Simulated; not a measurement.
```sh
dft run in.yaml --threads 2 --pin off --events-out ev --progress --plain --max-ram 4352MiB
```

```yaml
crystal:
  periodic: [false, false, false]
  atoms:
    - {symbol: C, position_ang: [-0.087439, -0.639943, -0.142816]}
    - {symbol: C, position_ang: [0.087493, 0.639939, 0.142808]}
    - {symbol: H, position_ang: [0.031976, -1.412735, 0.608942]}
    - {symbol: H, position_ang: [-0.357439, -0.969094, -1.140497]}
    - {symbol: H, position_ang: [-0.032096, 1.412742, -0.608911]}
    - {symbol: H, position_ang: [0.357506, 0.969092, 1.140485]}
basis:
  gaussian: {orbitals: def2-TZVPP}
correlation: {method: ccsd_t}
```

Work out the structure from the coordinates.

The molecule is C₂H₄. SMILES: `C=C`. It has no ring. Among its groups: alkene. This geometry has D2h symmetry. All atoms lie on one plane. Coordination: 2 C trigonal planar.

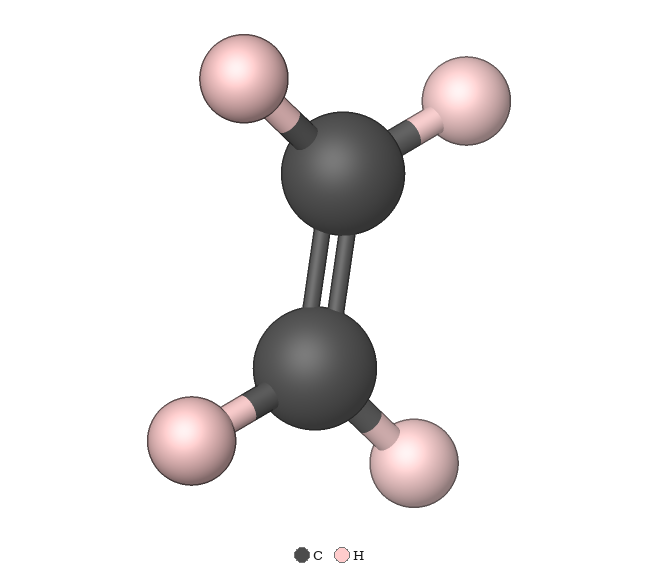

Time and hardware: the CCSD(T)/def2-TZVPP run behind this (6 atoms in its input) took 4.8 s (wall time) on 2 threads of Arm Neoverse V1. The host was shared with other jobs. The program was a development build.
